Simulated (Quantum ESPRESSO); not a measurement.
# Vibrational modes of GeBr₂

GeBr₂ in the trigonal space group P3̄m1; a = 3.916 Å and c = 6.113 Å. The arrows show how the atoms move in two of the vibrations at the zone centre; half a period later all arrows turn round. Modes computed with LDA in Quantum ESPRESSO, at the computed lattice constants.

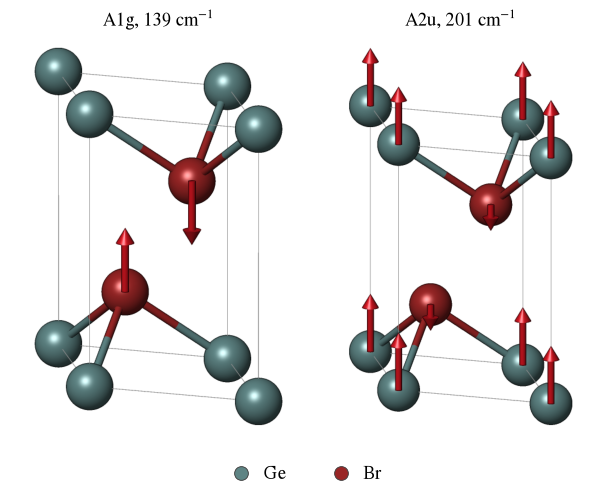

The A1g mode at 139 cm⁻¹: the Ge atom stays at rest and the Br atoms move. It absorbs no infrared light. The A2u mode at 201 cm⁻¹: Ge has 69 % of the kinetic energy. It absorbs infrared light. For polar vibrations these are the transverse frequencies; the longitudinal partner, which the crystal's own electric field lifts, lies higher.

The structure was drawn up for calculations; no measured crystal of this kind stands behind it.

Measured cost of this study's runs, whether or not they are used above (LDA, GeBr2, 3 atoms, k-mesh 9×9×4, cutoff 78 Ry), on shared hosts:

| program | run | hardware | wall time |
| --- | --- | --- | --- |
| Quantum ESPRESSO's pw.x | SCF | 4 MPI ranks of Arm Neoverse V2 | 24 s |
| Quantum ESPRESSO's ph.x | phonons by linear response | 4 MPI ranks of Arm Neoverse V2 | 11 min |
| Quantum ESPRESSO's dynmat.x | zone-centre modes, IR and Raman | 1 thread of Arm Neoverse V2 | 0.47 s |

Each time is that of one step. Some steps read the files of earlier runs, which need not all be listed here.

[This study's Quantum ESPRESSO runs used version 7.5.]
